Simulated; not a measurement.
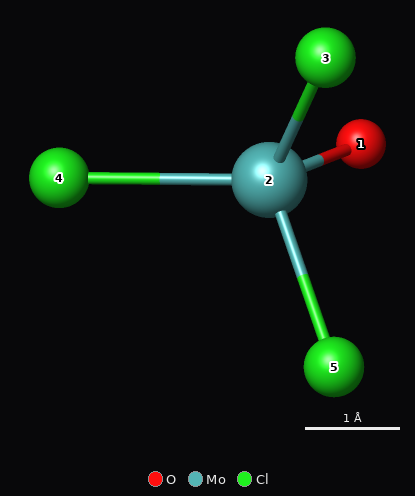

The structure as given in the input (ball-and-stick view, seen at a tilt; atoms are numbered from 1 in the order of the input). Sticks mark near contacts. Bond lengths as drawn: Cl–Mo 2.26 Å and Mo–O 1.63 Å.

**Single-point calculation of MoCl3O**

MoCl3O, multiplicity 2, computed with SVWN5/def2-SVP, UKS, core potentials def2-SVP.

The geometry was optimised with wB97X-V/def2-SVP.

Input
```yaml
crystal:
  periodic: [false, false, false]
  atoms:
    - {symbol: O, position_ang: [-0.803034, -1.324860, -0.023094]}
    - {symbol: Mo, position_ang: [0.097748, 0.013646, 0.233363]}
    - {symbol: Cl, position_ang: [2.098782, -0.669616, 1.025288]}
    - {symbol: Cl, position_ang: [0.355441, 1.514948, -1.438214]}
    - {symbol: Cl, position_ang: [-0.701098, 1.007071, 2.096958]}
basis:
  gaussian: {orbitals: def2-SVP}
magnetization: {spin_polarized: true, initial_magnetization: 1}
hamiltonian: {xc: {name: SVWN5}}
```

Hardware: 8 threads of Arm Neoverse V1, 24 GiB of memory available, shared host.

Launch command:
```bash
dft run input.yaml --threads 8 --pin off --max-ram 17400MiB --events-out events.jsonl --progress --plain --runs-dir runs
```

The program's output
```
Functional definition: SVWN5
  name "SVWN5"
  exchange = slater_x
  correlation = vwn5_c
1031 factors; their error is unknown
mean field evaluation 1: about -41317.6980 eV, gradient 4.3e1 eV
mean field evaluation 2: about -41169.7494 eV, gradient 1.6e2 eV
mean field evaluation 4: about -41313.7690 eV, gradient 4.8e1 eV
mean field evaluation 8: about -41324.7190 eV, gradient 1.3e0 eV
mean field evaluation 16: about -41324.6697 eV, gradient 4.2e-3 eV
mean field evaluation 32: about -41324.6674 eV, gradient 5.0e-1 eV
mean field -41324.66974657 eV, -1518.6536023194 hartree, gradient 1.7e-5 eV, S^2 0.752514; 4 other end points of the search recorded, 0 dependent functions left out
reference -41324.66980970 eV, -1518.6536046391 hartree; 37, 36 occupied and 62, 63 virtual orbitals, 1031 factors
Total energy: -41324.66980970 eV, -1518.6536046391 hartree
```

Summary

- outcome: converged
- total energy: −1518.653605 hartree
- basis functions: 99
- ⟨S²⟩: 0.753
- SCF solution under orbital rotations: stable
- wall time: 1.3 s (CPU time 8.4 s)
- peak memory: 0.22 GiB
